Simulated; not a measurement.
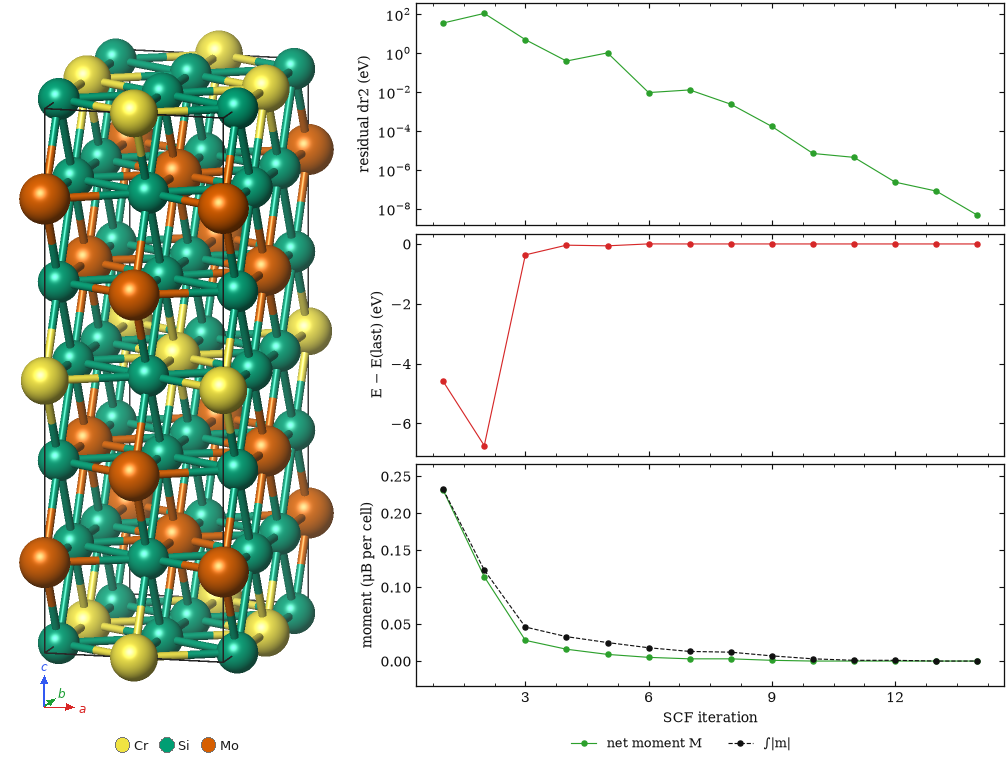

Beside the plot: the structure in its conventional cell.

The plot shows the SCF iterations of a calculation: density residual dr2, Harris–Foulkes energy less its last value, magnetic moments. dr2 is the charge part; the magnetisation has a residual of its own.

CrSi6Mo2 (9 atoms in the cell), run with an electronic-structure code.

```
crystal:
  lattice:
    - [0.0, 3.8882435706, 6.7357085959]
    - [2.2496402793, 0.0, 6.7357085959]
    - [2.2496402793, 3.8882435706, 0.0]
  atoms:
    - { symbol: Cr, position: [0.5, 0.5, 0.5], spin: 0.2 }
    - { symbol: Si, position: [0.1721317534, 0.4999030778, 0.5000969222], spin: 0.2 }
    - { symbol: Si, position: [0.5000969222, 0.8278682466, 0.1721317534], spin: 0.2 }
    - { symbol: Si, position: [0.8348510156, 0.1651489844, 0.8348510156], spin: 0.2 }
    - { symbol: Si, position: [0.4999030778, 0.1721317534, 0.8278682466], spin: 0.2 }
    - { symbol: Si, position: [0.8278682466, 0.5000969222, 0.4999030778], spin: 0.2 }
    - { symbol: Si, position: [0.1651489844, 0.8348510156, 0.1651489844], spin: 0.2 }
    - { symbol: Mo, position: [0.8339900795, 0.8339900795, 0.1660099205], spin: 0.2 }
    - { symbol: Mo, position: [0.1660099205, 0.1660099205, 0.8339900795], spin: 0.2 }
basis:
  ecutwfc: 420
kpoints:
  mp_grid: { grid: [10, 10, 10] }
hamiltonian:
  xc: pbe
  hubbard: { sites: [{ species: Mo, l: d, u_eff: 2.0 }], double_counting: fll }
scf:
  occupations: { method: gaussian, width: 0.1 }
  mixing: { algorithm: anderson, beta: 0.5 }
output:
  forces: true
  eigenvalues: true
  stress: true
magnetization:
  spin_polarized: true
```

Launched with:
```bash
dft run input.yaml --threads 4 --pin off --max-ram 8192MiB --backend cpu --events-out ev --progress --plain --runs-dir out
```

**Did the calculation converge?**

Converged, in 14 iterations. The residual falls unevenly and jumps up by a factor of two or more twice on the way down. The program keeps the magnetisation out of the quasi-Newton mixer until iteration 6 and then restarts the mixer with it. The program put off closing at iteration 13, as the moment had not settled.

**What is the residual at the start and at the end?**

It starts near 40 and ends near 5 × 10⁻⁹ eV.

**How do the moments develop?**

The net moment goes from 0.23 to 0.00 μB per cell. ∫|m| ends at 0.0 μB, so the magnetism dies out.

Cost: the run behind this (9 atoms in its input) needed 91 s of wall time on 4 threads of Intel Xeon at 2.7 GHz, with a peak memory of 2 GiB. The host was shared, so the time is rough. The program was a development build.
